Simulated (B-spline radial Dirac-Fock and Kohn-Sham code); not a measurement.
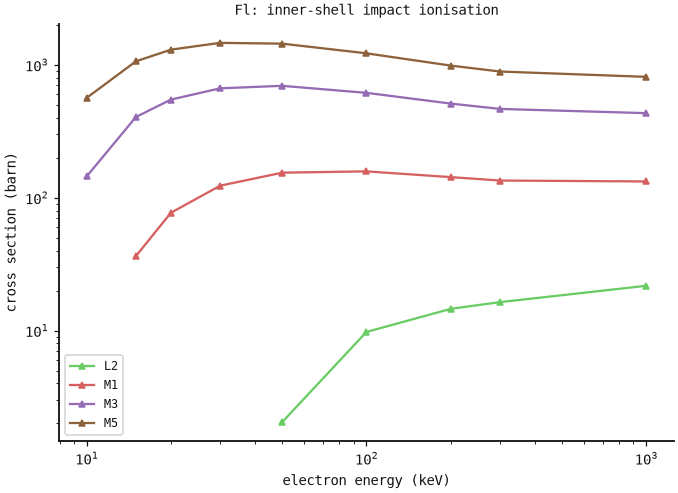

Inner-shell ionisation cross sections by electron impact. The figure is for neutral Fl. Level of theory: the relativistic binary-encounter-Bethe model (direct ionisation alone); calculated with a B-spline radial code. The model is low by up to a factor of two for deep shells of heavy atoms.

**Which of the subshells shown has the largest cross section?**

M5 (3d5/2): 1460 b near 30 keV.

**What are the binding energy and the largest computed cross section of L2?**

40.59 keV; 21.7 b at 1.0 MeV.
